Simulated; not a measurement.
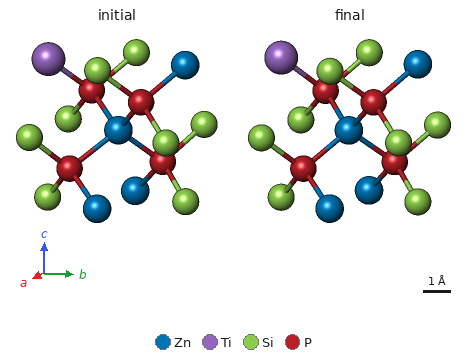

The structure of a defect cell of composition Zn₁₄Ti₂Si₁₆P₃₂ before (left) and after (right) a relaxation, at one scale.

A ball-and-stick model of the atoms within 4.2 Å of the atom that moves most (axes of the cell of the calculation), seen slightly off an axis.

The atoms of the start lie slightly off their symmetric places, so part of the fall in energy undoes that.

Level of theory: DFT, PBEsol, PAW, plane waves. Settings: plane-wave cutoff 420 eV; k-point mesh 1 × 1 × 1; mesh shifted by (0.25, 0.25, 0.25); collinear spin; atoms relaxed in a fixed cell; force threshold 0.03 eV/Å; at most 80 steps.

> Summarise the run.

The largest moves, 0.096 Å, are those of Zn and P atoms. By element the largest moves are Zn 0.096 Å, P 0.095 Å, Si 0.078 Å, Ti 0.060 Å. The lattice vectors keep their values. Some distances before and after: P–Zn 2.439 → 2.343 Å, P–Ti 2.336 → 2.395 Å, P–Si 2.198 → 2.248 Å, P–Zn 2.393 → 2.347 Å. Among the angles between lasting bonds that change: P–Zn–P 104.3° → 108.8°, P–Zn–P 110.2° → 107.2°, Zn–P–Si 105.7° → 108.7°. Over 5 geometry steps the energy falls by 0.691 eV per cell of the calculation. Largest force component: 1.1 eV/Å at the start, 0.023 eV/Å at the end. The program noted that the starting moments weren't kept.

The PBEsol relaxation behind this (64 atoms in its input) took 9.4 s of wall time on one NVIDIA GB200 GPU, with 8 threads of Arm Neoverse V2. Command: `dft run in.yaml --threads 8 --pin off --max-ram 118750MiB --runs-dir r --events-out ev --progress --plain --backend cuda --devices 0, --max-vram 170GiB`. The host was shared, and the program was a development build.
